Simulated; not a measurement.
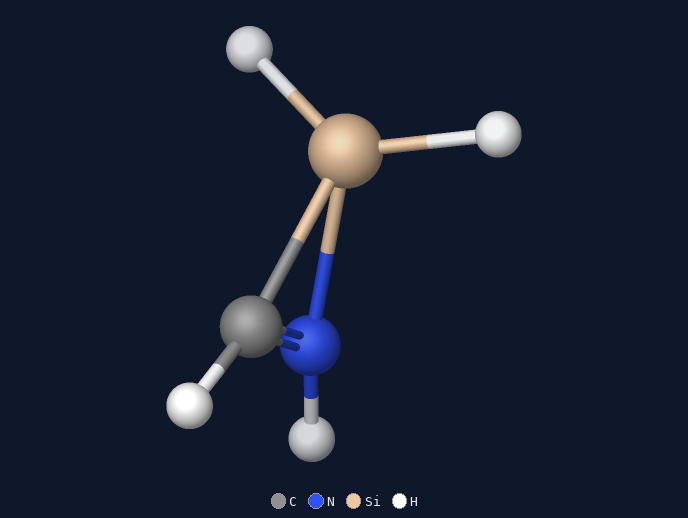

The picture shows the input geometry.

Input file:

```yaml
crystal:
  periodic: [false, false, false]
  atoms:
    - {symbol: C, position_ang: [-0.753650, -0.573490, -0.255190]}
    - {symbol: N, position_ang: [-0.052990, 0.322040, -0.834130]}
    - {symbol: Si, position_ang: [0.570380, 0.120660, 0.900200]}
    - {symbol: H, position_ang: [-1.579420, -1.150940, -0.650970]}
    - {symbol: H, position_ang: [-0.130050, 0.673940, -1.787780]}
    - {symbol: H, position_ang: [0.133050, 1.225990, 1.722510]}
    - {symbol: H, position_ang: [1.812680, -0.618190, 0.905360]}
basis:
  gaussian: {orbitals: def2-TZVP}
total_charge: 1
hamiltonian: {xc: pbe0, dispersion: d4}
relax: {f_tol: 0.005, max_steps: 200}
```

It was started with:

```sh
dft run in.yaml --threads 2 --pin off --events-out ev --progress --plain --max-ram 4352MiB
```

Result (its end):

```
779 factors; their error is unknown
mean field -10455.80782825 eV, -384.2438504871 hartree, gradient 1.9e-5 eV, S^2 0.000000; 1 other end points of the search recorded, 0 dependent functions left out
the calculation of the forces begins
reference -10455.80785644 eV, -384.2438515229 hartree; 15, 15 occupied and 108, 108 virtual orbitals, 779 factors
Total energy: -10455.88085380 eV, -384.2465341266 hartree
Atom 0 at    -0.756754    -0.575453    -0.257191 Å, force     0.001167     0.000351     0.000951 eV/Å
Atom 1 at    -0.061007     0.319116    -0.845308 Å, force    -0.000047    -0.000175     0.000599 eV/Å
Atom 2 at     0.538990     0.122148     0.832306 Å, force    -0.000487    -0.000230    -0.000446 eV/Å
Atom 3 at    -1.588154    -1.166056    -0.633785 Å, force    -0.000781    -0.000100    -0.001079 eV/Å
Atom 4 at    -0.115123     0.690399    -1.794176 Å, force    -0.000398    -0.000154    -0.000540 eV/Å
Atom 5 at     0.169832     1.206241     1.748604 Å, force     0.000383     0.000062     0.000211 eV/Å
Atom 6 at     1.812216    -0.596385     0.949549 Å, force     0.000163     0.000246     0.000305 eV/Å
Dipole moment:    -0.121459    -0.007179    -0.233478 e Å
```

Time and hardware: the PBE0-D4/def2-TZVP relaxation behind this (7 atoms in its input) took 14 s of wall time on 2 threads of Arm Neoverse V2. The host was shared, and the program was a development build.
